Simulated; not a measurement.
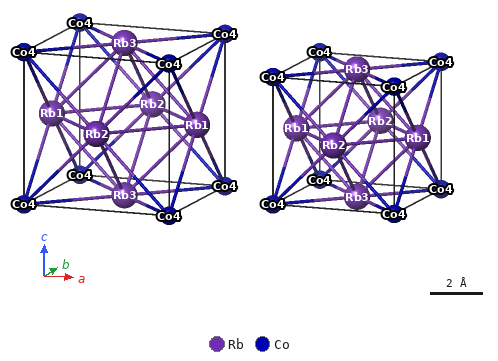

Two geometries of crystalline Rb₃Co (built on the Cu3Au (L1_2)_221 type) (coarse preliminary run), drawn at one scale. One is the start of a relaxation, the other its converged end. The picture is a ball-and-stick view of the cell of the calculation, seen slightly off an axis.

The calculation used an electronic-structure code, DFT PBE, scalar-relativistic, plane waves, PAW. (plane-wave cutoff 420 eV; k-point mesh 4 × 4 × 4; occupations gaussian; smearing width 0.1 eV; collinear spin; cell and atoms relaxed; force threshold 0.04 eV/Å; at most 70 steps)

Which one is relaxed?

Answer. The left one is the relaxed one. Case: Cu3Au (L1_2) type (Pm-3m, No. 221). Over 6 accepted moves (8 points after the start) the energy falls by 325 meV per atom. All forces vanish by symmetry, so only the cell relaxes. The pressure goes from 6.10 to 0.11 GPa. At 2 points the geometry stayed and the basis and grid were re-selected for the new cell (energy shift of 30.3 meV per atom at most each time). The atoms keep their places relative to the cell (all moves are under 0.005 Å). Cell: a = b = c 5.068 → 6.059 Å (+19.6 %). Volume +71.0 %. Among the contacts that change: Rb1–Rb2 3.583 → 4.285 Å, Rb1–Co4 3.583 → 4.285 Å. The space group stays Pm-3m (No. 221). Cost: 100 s on 1 thread of Intel(R) Xeon(R) Platinum 8259CL CPU @ 2.50GHz (Skylake/Cascade Lake) (shared host), peak memory 0.57 GiB.
